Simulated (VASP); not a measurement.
# HfW9: core-level shifts, part 2 of 4

Aim: how the core levels of HfW9 differ from atom to atom, with and without the screening of the hole.

VASP 6.6.1, plane waves and PAW; the level of theory is named at each step.

So far: The structure; Relaxation.

**2. Relaxation (continued)**

Level of this step: PBEsol; plane waves and PAW (Hf_sv_GW, W) (VASP).

The steps of the relaxation:

```csv
step,energy less that of the first step (eV),largest force (eV/Å)
1,0.0000,1.7193
2,-0.5679,0.8181
3,-0.7135,0.9069
4,-0.7196,0.7809
5,-0.8950,0.3173
6,-0.8976,0.3173
7,-0.9133,0.1410
8,-0.9140,0.1546
9,-0.9211,0.1156
10,-0.9244,0.0813
11,-0.9246,0.0956
12,-0.9267,0.0358
```

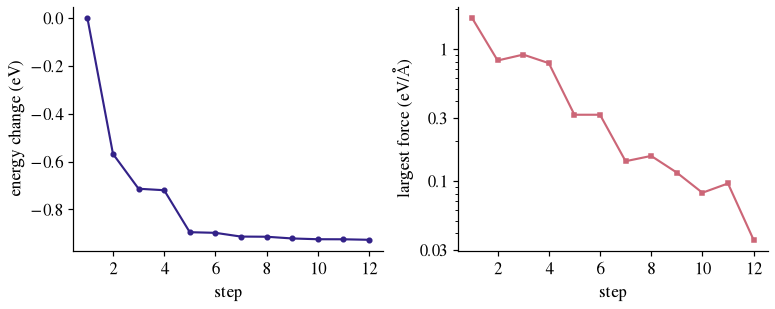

Energy and largest force along the relaxation.

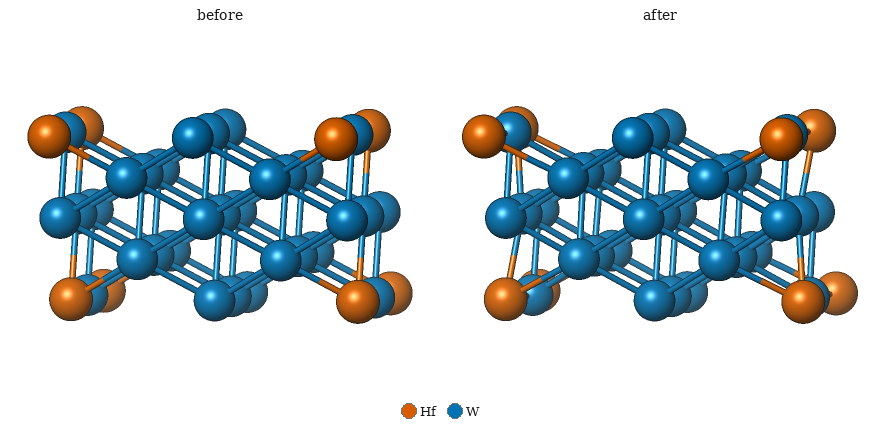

The structure before and after the relaxation, drawn at the same scale.

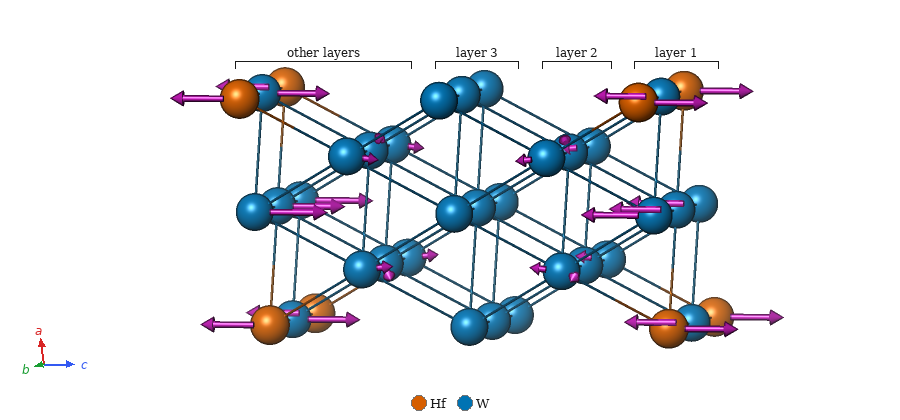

Displacements in the relaxation, exaggerated; the longest in the cell stands for 0.18 Å. Some periodic images of atoms are drawn too.

The atoms that moved most (Å):

```csv
atom,dx,dy,dz,length
W3,0.000,0.000,-0.179,0.179
W18,0.000,0.000,0.179,0.179
Hf2,0.000,0.000,-0.166,0.166
Hf1,0.000,0.000,0.166,0.166
W5,0.000,0.000,-0.163,0.163
W20,0.000,0.000,0.163,0.163
W19,0.000,0.000,0.163,0.163
W4,0.000,0.000,-0.163,0.163
```

Final coordinates:

```
Hf W
1.0
     6.34000    0.00000    0.00000
     3.17000    4.48306    0.00000
     0.00000    0.00000   22.96611
Hf W
2 18
Direct
  0.00000 0.00000 0.70243
  0.00000 0.00000 0.29757
  0.50000 0.00000 0.68742
  0.00000 0.50000 0.68812
  0.50000 0.50000 0.68812
  0.75442 0.49117 0.59696
  0.24558 0.50883 0.59696
  0.74890 0.00000 0.59537
  0.25110 0.00000 0.59537
  0.00000 0.00000 0.50000
  0.50000 0.00000 0.50000
  0.00000 0.50000 0.50000
  0.50000 0.50000 0.50000
  0.75442 0.49117 0.40304
  0.24558 0.50883 0.40304
  0.74890 0.00000 0.40463
  0.25110 0.00000 0.40463
  0.50000 0.00000 0.31258
  0.00000 0.50000 0.31188
  0.50000 0.50000 0.31188
```

Numbers from this step:

| Quantity | Value |
| --- | --- |
| free energy (TOTEN) | -265.6204 eV |
| energy at zero smearing | -265.5892 eV |
| Fermi energy | 1.655 eV |

The forces on the free atoms are under 0.05 eV/Å.

**3. Initial state**

The cell without a hole gives, with ICORELEVEL = 1, the Kohn-Sham core levels of the initial state.

Contents of INCAR:

```
SYSTEM = HfW9
PREC = Normal
ENCUT = 330
EDIFF = 1E-05
NELM = 120
ISMEAR = 0
SIGMA = 0.1
LREAL = Auto
ALGO = Fast
GGA = PS
NBANDS = 86
LASPH = .TRUE.
LORBIT = 11
LWAVE = .FALSE.
LCHARG = .FALSE.
KPAR = 2
NCORE = 4
ICORELEVEL = 1
ISIF = 0
LVHAR = .TRUE.
```

Contents of POSCAR:

```
HfW9
1.0
    6.3400000000      0.0000000000      0.0000000000
    3.1700000000      4.4830569927      0.0000000000
    0.0000000000      0.0000000000     22.9661139854
Hf W
2 18
Direct
    0.0000000000      0.0000000000      0.7024276770
    0.0000000000      0.0000000000      0.2975723230
    0.5000000000      0.0000000000      0.6874191750
    0.0000000000      0.5000000000      0.6881205560
    0.5000000000      0.5000000000      0.6881205560
    0.7544174564      0.4911650871      0.5969582290
    0.2455825436      0.5088349129      0.5969582290
    0.7489008457      0.0000000000      0.5953683832
    0.2510991543      0.0000000000      0.5953683832
    0.0000000000      0.0000000000      0.5000000000
    0.5000000000      0.0000000000      0.5000000000
    0.0000000000      0.5000000000      0.5000000000
    0.5000000000      0.5000000000      0.5000000000
    0.7544174564      0.4911650871      0.4030417710
    0.2455825436      0.5088349129      0.4030417710
    0.7489008457      0.0000000000      0.4046316168
    0.2510991543      0.0000000000      0.4046316168
    0.5000000000      0.0000000000      0.3125808250
    0.0000000000      0.5000000000      0.3118794440
    0.5000000000      0.5000000000      0.3118794440
```

Contents of KPOINTS:

```
Automatic mesh
0
Gamma
5 5 1
0 0 0
```

PAW data sets: Hf_sv_GW and W (PBE family, release 64).

Command:

```bash
$ mpirun -np 8 vasp_std
```

Log:

```text
[banner, memory and clock lines left out]
running    8 mpi-ranks, on    1 nodes
 distrk:  each k-point on    4 cores,    2 groups
 distr:  one band on    4 cores,    1 groups

 POSCAR found type information on POSCAR HfW
 POSCAR found :  2 types and      20 ions
 [... a notice as in an earlier step ...]

 LDA part: xc-table for (Slater+PW92), standard interpolation
 POSCAR, INCAR and KPOINTS ok, starting setup
 FFT: planning ... GRIDC
 FFT: planning ... GRID_SOFT
 FFT: planning ... GRID
 WAVECAR not read
 entering main loop
       N       E                     dE             d eps       ncg     rms          rms(c)
DAV:   1     0.669192857433E+03    0.66919E+03   -0.44802E+04  1668   0.900E+02
DAV:   2    -0.193219336180E+03   -0.86241E+03   -0.82499E+03  1986   0.273E+02
DAV:   3    -0.277251955601E+03   -0.84033E+02   -0.81330E+02  2040   0.830E+01
DAV:   4    -0.281981038686E+03   -0.47291E+01   -0.46616E+01  2480   0.176E+01
DAV:   5    -0.282115170787E+03   -0.13413E+00   -0.13283E+00  2240   0.305E+00    0.222E+02
RMM:   6    -0.270257505648E+03    0.11858E+02   -0.20024E+01  1831   0.109E+01    0.147E+02
RMM:   7    -0.302915130173E+03   -0.32658E+02   -0.12325E+02  2643   0.211E+01    0.291E+01
RMM:   8    -0.299353841929E+03    0.35613E+01   -0.24261E+02  2926   0.277E+01    0.300E+01
RMM:   9    -0.268907915408E+03    0.30446E+02   -0.26176E+01  1911   0.128E+01    0.164E+01
RMM:  10    -0.265774536897E+03    0.31334E+01   -0.61645E+00  1823   0.721E+00    0.607E+00
RMM:  11    -0.265760701193E+03    0.13836E-01   -0.43250E+00  2403   0.367E+00    0.297E+00
RMM:  12    -0.265788515320E+03   -0.27814E-01   -0.67747E-01  2372   0.177E+00    0.149E+00
RMM:  13    -0.265793106972E+03   -0.45917E-02   -0.28271E-01  2669   0.912E-01    0.988E-01
RMM:  14    -0.265798958689E+03   -0.58517E-02   -0.50138E-02  2654   0.434E-01    0.628E-01
RMM:  15    -0.265799843893E+03   -0.88520E-03   -0.19092E-02  2596   0.220E-01    0.345E-01
RMM:  16    -0.265800559708E+03   -0.71582E-03   -0.60614E-03  2570   0.123E-01    0.204E-01
RMM:  17    -0.265800811015E+03   -0.25131E-03   -0.18720E-03  2568   0.692E-02    0.138E-01
RMM:  18    -0.265801186502E+03   -0.37549E-03   -0.12468E-03  2512   0.466E-02    0.649E-02
RMM:  19    -0.265801584515E+03   -0.39801E-03   -0.33019E-04  2069   0.280E-02    0.106E-01
RMM:  20    -0.265801911146E+03   -0.32663E-03   -0.44979E-04  2406   0.322E-02    0.875E-02
RMM:  21    -0.265802293860E+03   -0.38271E-03   -0.18383E-04  2007   0.218E-02    0.719E-02
RMM:  22    -0.265802471111E+03   -0.17725E-03   -0.72136E-05  1688   0.166E-02    0.490E-02
RMM:  23    -0.265802499536E+03   -0.28426E-04   -0.22495E-05  1410   0.926E-03    0.312E-02
RMM:  24    -0.265802573899E+03   -0.74363E-04   -0.11210E-05  1275   0.575E-03    0.174E-02
RMM:  25    -0.265802607365E+03   -0.33465E-04   -0.71648E-06  1207   0.448E-03    0.157E-02
RMM:  26    -0.265802627993E+03   -0.20628E-04   -0.59252E-06  1194   0.474E-03    0.850E-03
RMM:  27    -0.265802633905E+03   -0.59122E-05   -0.33295E-06  1120   0.382E-03
   1 F= -.26580263E+03 E0= -.26575496E+03  d E =-.953493E-01
```

Elapsed: 79 s, on 8 MPI ranks of AMD EPYC 7R43, shared host; peak memory 1.3 GiB; 10 min of CPU time.

From OUTCAR (step 3):

```text
The static configuration has the point symmetry D_2h.

 Found      9 irreducible k-points:

   k-points           NKPTS =      9   k-points in BZ     NKDIM =      9   number of bands    NBANDS=     86

   NELECT =     132.0000    total number of electrons

 the core state eigenenergies are
   1-  1s -65253.9202  2s -11152.3280  2p  -9789.5581  3s  -2535.6123  3p  -2128.6874
       3d  -1647.7668  4s   -505.1176  4p   -371.6662  4d   -199.3808  4f     -9.7530

   2-  1s -65253.9202  2s -11152.3280  2p  -9789.5581  3s  -2535.6123  3p  -2128.6874
       3d  -1647.7668  4s   -505.1176  4p   -371.6662  4d   -199.3808  4f     -9.7530

   3-  1s -69461.0076  2s -11981.7877  2p -10475.3812  3s  -2754.4981  3p  -2308.6102
       3d  -1796.5696  4s   -562.9640  4p   -416.7463  4d   -231.6212  4f    -26.5027
       5s    -72.1214  5p    -36.3014
   4-  1s -69460.6977  2s -11981.4757  2p -10475.0687  3s  -2754.2048  3p  -2308.3170
       3d  -1796.2731  4s   -562.6989  4p   -416.4840  4d   -231.3618  4f    -26.2546
       5s    -71.9291  5p    -36.1444
   5-  1s -69460.6977  2s -11981.4757  2p -10475.0687  3s  -2754.2048  3p  -2308.3170
       3d  -1796.2731  4s   -562.6989  4p   -416.4840  4d   -231.3618  4f    -26.2547
       5s    -71.9291  5p    -36.1444
   6-  1s -69460.9668  2s -11981.7847  2p -10475.3749  3s  -2754.5200  3p  -2308.6320
       3d  -1796.5897  4s   -563.0224  4p   -416.8087  4d   -231.6890  4f    -26.5865
       5s    -72.2778  5p    -36.4967
   7-  1s -69460.9668  2s -11981.7847  2p -10475.3749  3s  -2754.5200  3p  -2308.6320
       3d  -1796.5897  4s   -563.0224  4p   -416.8087  4d   -231.6890  4f    -26.5865
       5s    -72.2778  5p    -36.4967
   8-  1s -69461.0432  2s -11981.8549  2p -10475.4457  3s  -2754.5833  3p  -2308.6953
       3d  -1796.6538  4s   -563.0751  4p   -416.8602  4d   -231.7391  4f    -26.6320
       5s    -72.3022  5p    -36.5087
   9-  1s -69461.0432  2s -11981.8549  2p -10475.4457  3s  -2754.5833  3p  -2308.6953
       3d  -1796.6538  4s   -563.0751  4p   -416.8602  4d   -231.7391  4f    -26.6320
       5s    -72.3022  5p    -36.5087
  10-  1s -69461.0489  2s -11981.8601  2p -10475.4509  3s  -2754.5897  3p  -2308.7017
       3d  -1796.6599  4s   -563.0832  4p   -416.8685  4d   -231.7475  4f    -26.6413
       5s    -72.3156  5p    -36.5258
  11-  1s -69461.0305  2s -11981.8429  2p -10475.4336  3s  -2754.5727  3p  -2308.6847
       3d  -1796.6430  4s   -563.0666  4p   -416.8519  4d   -231.7310  4f    -26.6249
       5s    -72.2998  5p    -36.5102
  12-  1s -69461.1378  2s -11981.9464  2p -10475.5376  3s  -2754.6701  3p  -2308.7821
       3d  -1796.7412  4s   -563.1544  4p   -416.9388  4d   -231.8167  4f    -26.7065
       5s    -72.3623  5p    -36.5607
  13-  1s -69461.1378  2s -11981.9464  2p -10475.5376  3s  -2754.6701  3p  -2308.7821
       3d  -1796.7412  4s   -563.1544  4p   -416.9388  4d   -231.8167  4f    -26.7065
       5s    -72.3623  5p    -36.5607
  14-  1s -69460.9668  2s -11981.7847  2p -10475.3749  3s  -2754.5200  3p  -2308.6320
       3d  -1796.5897  4s   -563.0224  4p   -416.8087  4d   -231.6890  4f    -26.5865
       5s    -72.2778  5p    -36.4967
  15-  1s -69460.9668  2s -11981.7847  2p -10475.3749  3s  -2754.5200  3p  -2308.6320
       3d  -1796.5897  4s   -563.0224  4p   -416.8087  4d   -231.6890  4f    -26.5865
       5s    -72.2778  5p    -36.4967
  16-  1s -69461.0432  2s -11981.8549  2p -10475.4457  3s  -2754.5833  3p  -2308.6953
[...]
3d  -1796.2731  4s   -562.6989  4p   -416.4840  4d   -231.3618  4f    -26.2547
       5s    -71.9291  5p    -36.1444

 E-fermi :   1.6864

 k-point     1 :       0.0000    0.0000    0.0000
  band No.  band energies     occupation
    ...
     58       0.9154      2.00000
     59       1.0628      2.00000
     60       1.4263      1.99977
     61       1.5424      1.95835
     62       1.6739      1.14089
     63       1.9727      0.00005
     64       2.3208      0.00000
     65       2.3649      0.00000
     66       2.4051      0.00000
     67       2.4757      0.00000
    ...

 k-point     2 :       0.2000    0.0000    0.0000
  band No.  band energies     occupation
    ...
     59       1.0251      2.00000
     60       1.1172      2.00000
     61       1.1943      2.00000
     62       1.4663      1.99815
     63       1.6004      1.77607
     64       1.7978      0.11523
     65       1.8864      0.00468
     66       1.9965      0.00001
     67       2.0725      0.00000
     68       2.1457      0.00000
    ...

 POSITION                                       TOTAL-FORCE (eV/Angst)
 -----------------------------------------------------------------------------------
      0.00000      0.00000     16.13203         0.000000     -0.000000     -0.102425
      0.00000      0.00000      6.83408         0.000000     -0.000000      0.102425
      3.17000      0.00000     15.78735         0.000000     -0.000000      0.205034
      1.58500      2.24153     15.80346         0.000000     -0.000000     -0.031989
      4.75500      2.24153     15.80346         0.000000     -0.000000     -0.031989
      6.34000      2.20192     13.70981         0.000000      0.135899     -0.029272
      3.17000      2.28114     13.70981         0.000000     -0.135899     -0.029272
      4.74803      0.00000     13.67330        -0.000985      0.000000      0.018883
      1.59197      0.00000     13.67330         0.000985      0.000000      0.018883
      0.00000      0.00000     11.48306         0.000000     -0.000000      0.000000
      3.17000      0.00000     11.48306         0.000000     -0.000000      0.000000
      1.58500      2.24153     11.48306         0.000000     -0.000000      0.000000
      4.75500      2.24153     11.48306         0.000000     -0.000000      0.000000
      6.34000      2.20192      9.25630         0.000000      0.135899      0.029272
      3.17000      2.28114      9.25630         0.000000     -0.135899      0.029272
      4.74803      0.00000      9.29282        -0.000985     -0.000000     -0.018883
      1.59197      0.00000      9.29282         0.000985      0.000000     -0.018883
      3.17000      0.00000      7.17877         0.000000     -0.000000     -0.205034
      1.58500      2.24153      7.16266         0.000000     -0.000000      0.031989
      4.75500      2.24153      7.16266         0.000000     -0.000000      0.031989
 -----------------------------------------------------------------------------------
    total drift:                                0.000000      0.000000     -0.000000

  FREE ENERGIE OF THE ION-ELECTRON SYSTEM (eV)
  ---------------------------------------------------
  free  energy   TOTEN  =      -265.8026339052 eV

  energy  without entropy=     -265.7072846026  energy(sigma->0) =     -265.75495925

 total charge
# of ion       s       p       d       f       tot
--------------------------------------------------
    1        4.848   5.938   1.490   0.026  12.301
    2        4.848   5.938   1.490   0.026  12.301
    3        0.695   0.557   4.159   0.000   5.410
    4        0.692   0.525   4.232   0.000   5.449
    5        0.692   0.525   4.232   0.000   5.449
    6        0.693   0.725   4.279   0.000   5.696
    7        0.693   0.725   4.279   0.000   5.696
    8        0.680   0.711   4.245   0.000   5.637
    9        0.680   0.711   4.245   0.000   5.637
   10        0.679   0.709   4.263   0.000   5.652
   11        0.677   0.716   4.264   0.000   5.658
   12        0.672   0.709   4.231   0.000   5.612
   13        0.672   0.709   4.231   0.000   5.612
   14        0.693   0.725   4.279   0.000   5.696
   15        0.693   0.725   4.279   0.000   5.696
   16        0.680   0.711   4.245   0.000   5.637
   17        0.680   0.711   4.245   0.000   5.637
   18        0.695   0.557   4.159   0.000   5.410
   19        0.692   0.525   4.232   0.000   5.449
   20        0.692   0.525   4.232   0.000   5.449
--------------------------------------------------
tot         22.044  23.679  79.309   0.052 125.084

[... 5 parts as in an earlier step ...]

[... 6 further parts left out ...]
```

These are scalar-relativistic Kohn-Sham levels of the ground state, with no core hole, so they are not binding energies.

Numbers from this step:

* free energy (TOTEN): -265.8026 eV
* energy at zero smearing: -265.7550 eV
* Fermi energy: 1.686 eV

The two shallowest core shells; atoms whose shallowest level rounds to another's at 0.01 eV are left out. Core levels, by row:

```csv
atom,shell,level below the Fermi level (eV)
Hf1,4d,201.1
Hf1,4f,11.44
W3,5p,37.99
W3,4f,28.19
W4,5p,37.83
W4,4f,27.94
W6,5p,38.18
W6,4f,28.27
W8,5p,38.2
W8,4f,28.32
W10,5p,38.21
W10,4f,28.33
W11,5p,38.2
W11,4f,28.31
W12,5p,38.25
W12,4f,28.39
```

(Part 2 of 4 ends here.)

[Lines on the potential files, build, host, timing and source positions are cut from VASP's logs without a mark.]

[Logs are printed without paths, hosts, clocks, repeated set-up lines and the standing remarks that a program may print on its own settings, such as how far it seeks lower states.]

[Hosts, paths, dates, database ids (printed as entryN), source tags and the programs' standing remarks are cut or masked in the printed files.]
